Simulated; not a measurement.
# Where I sits on Cu(111)

I atoms on one face of a Cu(111) slab of four planes, one for every four atoms of the outermost plane. The atoms were relaxed with PBE. Deeper planes are drawn paler.

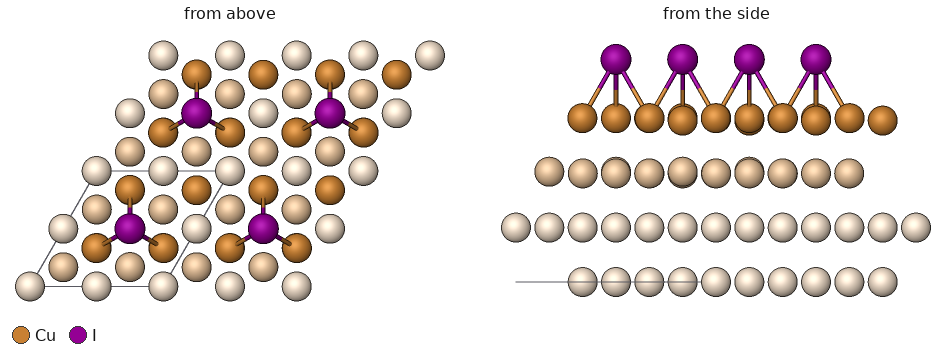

Each I sits in a hollow between three atoms, 2.27 Å above the outermost plane of Cu, with I–Cu distances of 2.69 Å. No atom of the second plane lies below it, which makes it the fcc hollow. Whether another site would be lower in energy isn't told by this run.

The run (relaxation of atoms and DOS, PBE, Cu16I, 17 atoms, k-mesh 6×6×1, cutoff 420 eV) took 72 s on 4 threads of Intel Xeon Platinum 8488C (Sapphire Rapids), shared host.
